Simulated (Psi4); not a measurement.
# CHBrClF (bromochlorofluoromethane): B3LYP/6-31G(d) (Cartesian functions)

What is the vertical singlet–triplet gap of CHBrClF (bromochlorofluoromethane) at B3LYP/6-31G* (Cartesian functions)? 

The calculation is run with Psi4 1.11.

1 further run of the same task is left out (set aside as unsound or not needed).

### Step 1. The structure to begin with

The species is CHBrClF (5 atoms), meant as a singlet with charge 0. As SMILES, `FC(Cl)Br`. Geometry: relaxed at PBE0-D4/def2-TZVP.

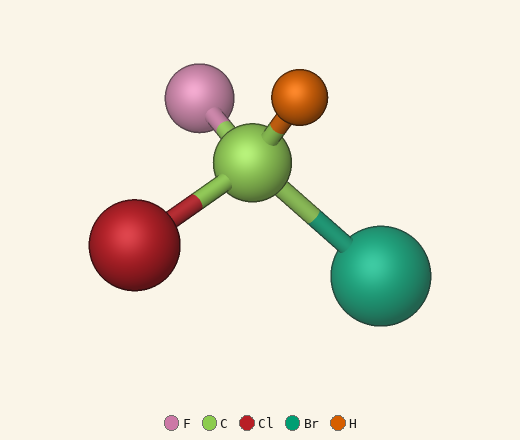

The structure, seen from a chosen angle (fluorine pink, carbon green, chlorine red, bromine teal, hydrogen orange).

### Step 2. Energy and forces at B3LYP/6-31G(d) (Cartesian functions)

Contents of run.py:

```python
import psi4

psi4.set_memory(1600000000)
psi4.set_num_threads(1)
psi4.set_output_file('run.log', False)

geom = psi4.geometry("""
0 1
F
C 1 1.339072
Cl 2 1.752885 1 109.79054
Br 2 1.933982 1 109.30413 3 122.96957
H 2 1.086956 1 109.92038 3 -119.63361
symmetry c1
no_reorient
no_com
""")

psi4.set_options({
    'basis': '6-31G*',
    'puream': False,
    'e_convergence': 1e-09,
    'd_convergence': 1e-08,
    'scf_type': 'pk',
    'dft_radial_points': 99,
    'dft_spherical_points': 590,
})

E, wfn = psi4.gradient("b3lyp", return_wfn=True)
psi4.oeprop(wfn, "QUADRUPOLE", "LOWDIN_CHARGES", "WIBERG_LOWDIN_INDICES", title="B3LYP")
print('gradient / Eh bohr^-1')
print(E.np.round(6))
print(f'energy = {wfn.energy():.10f} Eh')
for k, v in sorted(psi4.core.scalar_variables().items()):
    print(f'{k:45s} {v:18.10f}')
```

Started as:

```sh
$ python run.py
```

run.log, shortened:

```text
[...]
  Running in c1 symmetry.
[...]
  Nuclear repulsion =  323.077554641344022
[...]
  Multiplicity = 1
[...]
  Nalpha       = 34
  Nbeta        = 34
[...]
    Number of basis functions: 86
[...]
   @RKS iter   1: -3172.26546090926468   -1.24575e+00   1.91069e-02 ADIIS/DIIS
[...]
   @RKS iter  11: -3172.60665530391771   -1.09139e-11   8.30634e-09 DIIS
[...]
    Orbital Energies [Eh]
    ---------------------
    Doubly Occupied:
       1A   -482.879585     2A   -101.570423     3A    -62.538484
       4A    -56.359679     5A    -56.355771     6A    -56.355709
       7A    -24.740107     8A    -10.389270     9A     -9.488720
      10A     -8.725983    11A     -7.252868    12A     -7.242526
      13A     -7.242320    14A     -6.556738    15A     -6.543077
      16A     -6.542886    17A     -2.650200    18A     -2.646327
      19A     -2.646185    20A     -2.635363    21A     -2.635361
      22A     -1.262867    23A     -0.901164    24A     -0.811727
      25A     -0.677603    26A     -0.566926    27A     -0.526184
      28A     -0.514709    29A     -0.408458    30A     -0.396315
      31A     -0.349379    32A     -0.331561    33A     -0.309460
      34A     -0.302540
[...]
  @RKS Final Energy: -3172.60665530391771
   => Energetics <=
    Nuclear Repulsion Energy =            323.0775546413440225
    One-Electron Energy =               -5051.5833623621074366
    Two-Electron Energy =                1665.1910987977330478
    DFT Exchange-Correlation Energy =    -109.2919463808874809
    Empirical Dispersion Energy =           0.0000000000000000
    VV10 Nonlocal Energy =                  0.0000000000000000
    Total Energy =                      -3172.6066553039177052
[...]
  -Total Gradient:
     Atom            X                  Y                   Z
    ------   -----------------  -----------------  -----------------
       1       -0.000139703714    -0.000110857632     0.008439799674
       2        0.007938941849    -0.005771782558     0.000200664975
       3        0.001031289900     0.013899421940    -0.004434465339
       4       -0.009762732279    -0.007456572688    -0.003643516023
       5        0.000937828110    -0.000557718445    -0.000548326754
[...]
 Multipole Moments:
 ------------------------------------------------------------------------------------
     Multipole            Electronic (a.u.)      Nuclear  (a.u.)        Total (a.u.)
 ------------------------------------------------------------------------------------
 L = 1.  Multiply by 2.5417464519 to convert [e a0] to [Debye]
 Dipole X            :          5.6213360           -6.0506192           -0.4292832
 Dipole Y            :          5.2310244           -5.0267185            0.2043059
 Dipole Z            :          1.5377975           -1.3638505            0.1739470
 Magnitude           :                                                    0.5062435
 L = 2.  Multiply by 1.3450342976 to convert [e a0^2] to [Debye ang]
 Quadrupole XX       :       -179.5204633          150.5465645          -28.9738988
 Quadrupole XY       :       -169.3058268          168.9378535           -0.3679733
[...]
```

On the terminal:

```text
gradient / Eh bohr^-1
[[-0.00014  -0.000111  0.00844 ]
 [ 0.007939 -0.005772  0.000201]
 [ 0.001031  0.013899 -0.004434]
 [-0.009763 -0.007457 -0.003644]
 [ 0.000938 -0.000558 -0.000548]]
energy = -3172.6066553039 Eh
CURRENT ENERGY                                  -3172.6066553039
CURRENT REFERENCE ENERGY                        -3172.6066553039
DD SOLVATION ENERGY                                 0.0000000000
DFT FUNCTIONAL TOTAL ENERGY                     -3172.6066553039
DFT TOTAL ENERGY                                -3172.6066553039
DFT VV10 ENERGY                                     0.0000000000
DFT XC ENERGY                                    -109.2919463809
GRID ELECTRONS ALPHA                               33.9999998268
GRID ELECTRONS BETA                                33.9999998268
GRID ELECTRONS TOTAL                               67.9999996535
NUCLEAR REPULSION ENERGY                          323.0775546413
ONE-ELECTRON ENERGY                             -5051.5833623621
PCM POLARIZATION ENERGY                             0.0000000000
PE ENERGY                                           0.0000000000
SCF ITERATION ENERGY                            -3172.6066553039
SCF ITERATIONS                                     11.0000000000
SCF TOTAL ENERGY                                -3172.6066553039
TWO-ELECTRON ENERGY                              1665.1910987977
XC GRID RADIAL POINTS                              99.0000000000
XC GRID SPHERICAL POINTS                          590.0000000000
XC GRID TOTAL POINTS                           273063.0000000000
```

It took 11 s on 1 thread of Intel Xeon 6975P-C (Granite Rapids), shared host; peak memory 0.83 GiB.

### Step 3. The triplet, same level

Contents of input.json:

```json
{
  "schema_name": "qcschema_input",
  "schema_version": 1,
  "molecule": {
    "schema_name": "qcschema_molecule",
    "schema_version": 2,
    "symbols": ["F", "C", "Cl", "Br", "H"],
    "geometry": [-0.88609258, 0.31539529, 2.44284896, 0.09373042, 0.19615357, 0.11281665, 2.63824664, -1.92430811, 0.07332137, -2.52032773, -0.77667744, -2.24877409, 0.76874059, 2.05016387, -0.45825859],
    "molecular_charge": 0,
    "molecular_multiplicity": 3,
    "fix_symmetry": "c1"
  },
  "driver": "gradient",
  "model": {
    "method": "b3lyp",
    "basis": "6-31G*"
  },
  "keywords": {
    "reference": "uks",
    "puream": false,
    "e_convergence": 1e-09,
    "d_convergence": 1e-08,
    "scf_type": "pk",
    "dft_radial_points": 99,
    "dft_spherical_points": 590,
    "maxiter": 200,
    "scf_properties": ["QUADRUPOLE", "MULLIKEN_CHARGES", "DIPOLE"]
  }
}
```

Started as:

```sh
$ psi4 --qcschema input.json -n 1 --memory 1600MB
```

stdout, shortened:

```text
[...]
  Running in c1 symmetry.
[...]
  Nuclear repulsion =  323.077509794036359
[...]
  Multiplicity = 3
[...]
  Nalpha       = 35
  Nbeta        = 33
[...]
    Number of basis functions: 86
[...]
   @UKS iter   1: -3171.98757488828323   -9.67864e-01   1.94946e-02 DIIS/ADIIS
[...]
   @UKS iter  24: -3172.40736114150513    4.54747e-13   5.24552e-09 DIIS
[...]
   @S^2 Observed:                2.003868242E+00
[...]
  @UKS Final Energy: -3172.40736114150513
   => Energetics <=
    Nuclear Repulsion Energy =            323.0775097940363594
    One-Electron Energy =               -5050.6347161578705709
    Two-Electron Energy =                1664.4681872923317769
    DFT Exchange-Correlation Energy =    -109.3183420700034958
    Empirical Dispersion Energy =           0.0000000000000000
    VV10 Nonlocal Energy =                  0.0000000000000000
    Total Energy =                      -3172.4073611415051346
[...]
 Multipole Moments:
 ------------------------------------------------------------------------------------
     Multipole            Electronic (a.u.)      Nuclear  (a.u.)        Total (a.u.)
 ------------------------------------------------------------------------------------
 L = 1.  Multiply by 2.5417464519 to convert [e a0] to [Debye]
 Dipole X            :         -6.6609790            6.6619543            0.0009753
 Dipole Y            :         -0.8487313            1.2483283            0.3995971
 Dipole Z            :         -4.4649501            4.2187733           -0.2461768
 Magnitude           :                                                    0.4693418
 L = 2.  Multiply by 1.3450342976 to convert [e a0^2] to [Debye ang]
 Quadrupole XX       :       -343.5953639          312.2384309          -31.3569330
 Quadrupole XY       :         57.9951997          -58.0860902           -0.0908904
[...]
  -Total Gradient:
     Atom            X                  Y                   Z
    ------   -----------------  -----------------  -----------------
       1        0.009739860234    -0.002846502086    -0.018821580070
       2       -0.067622364226    -0.057989427297    -0.069206899032
       3       -0.028829840177     0.028008376675     0.005260318157
       4        0.091870599421     0.040392830499     0.084483430651
       5       -0.005158142043    -0.007568818504    -0.001730558261
[...]
```

The result, in JSON:

```text
{
 "driver": "gradient",
 "model": {
  "method": "b3lyp",
  "basis": "6-31G*"
 },
 "success": true,
 "return_result": [0.009739860234341341, -0.002846502086417544, -0.018821580070397137, -0.06762236422605267, -0.05798942729702222, -0.06920689903150391, -0.02882984017692615, 0.028008376675458024, 0.005260318157263434, 0.09187059942054268, 0.04039283049901636, 0.08448343065052726, -0.005158142042935729, -0.007568818504474051, -0.0017305582614478704],
 "properties": {
  "calcinfo_nbasis": 86,
  "calcinfo_nmo": 86,
  "calcinfo_nalpha": 35,
  "calcinfo_nbeta": 33,
  "calcinfo_natom": 5,
  "nuclear_repulsion_energy": 323.07750979403636,
  "return_energy": -3172.407361141505,
  "return_gradient": [0.009739860234341341, -0.002846502086417544, -0.018821580070397137, -0.06762236422605267, -0.05798942729702222, -0.06920689903150391, -0.02882984017692615, 0.028008376675458024, 0.005260318157263434, 0.09187059942054268, 0.04039283049901636, 0.08448343065052726, -0.005158142042935729, -0.007568818504474051, -0.0017305582614478704],
  "scf_one_electron_energy": -5050.634716157871,
  "scf_two_electron_energy": 1664.4681872923318,
  "scf_xc_energy": -109.3183420700035,
  "scf_dipole_moment": [0.0009752789620689484, 0.3995970511504858, -0.24617676606370065],
  "scf_total_energy": -3172.407361141505,
  "scf_total_gradient": [0.009739860234341341, -0.002846502086417544, -0.018821580070397137, -0.06762236422605267, -0.05798942729702222, -0.06920689903150391, -0.02882984017692615, 0.028008376675458024, 0.005260318157263434, 0.09187059942054268, 0.04039283049901636, 0.08448343065052726, -0.005158142042935729, -0.007568818504474051, -0.0017305582614478704],
  "scf_iterations": 24
 }
}
```

Wall time 22 s (1 thread of Intel Xeon 6975P-C (Granite Rapids), shared host); peak memory 0.84 GiB.

### Step 4. Results

Level: B3LYP/6-31G* (Cartesian functions).

| quantity | value |
| --- | --- |
| singlet: total energy | -3172.60666 Eh |
| singlet: dipole moment | 1.29 D |
| singlet: HOMO energy | -8.23 eV |
| singlet: LUMO energy | -1.13 eV |
| singlet: HOMO–LUMO gap | 7.10 eV |
| singlet: largest force on an atom | 0.752 eV/Å |
| triplet: total energy | -3172.40736 Eh |
| triplet: dipole moment | 1.19 D |
| triplet: HOMO energy (highest over α and β) | -3.03 eV |
| triplet: ⟨S²⟩ | 2.004 |
| triplet: largest force on an atom | 6.746 eV/Å |
| vertical energy of the triplet above the singlet | 5.423 eV |

In words: At this shape the triplet lies 5.42 eV (523 kJ/mol) above the singlet. The largest force (singlet) is 0.75 eV/Å: the shape isn't a stationary point for this species at this level.
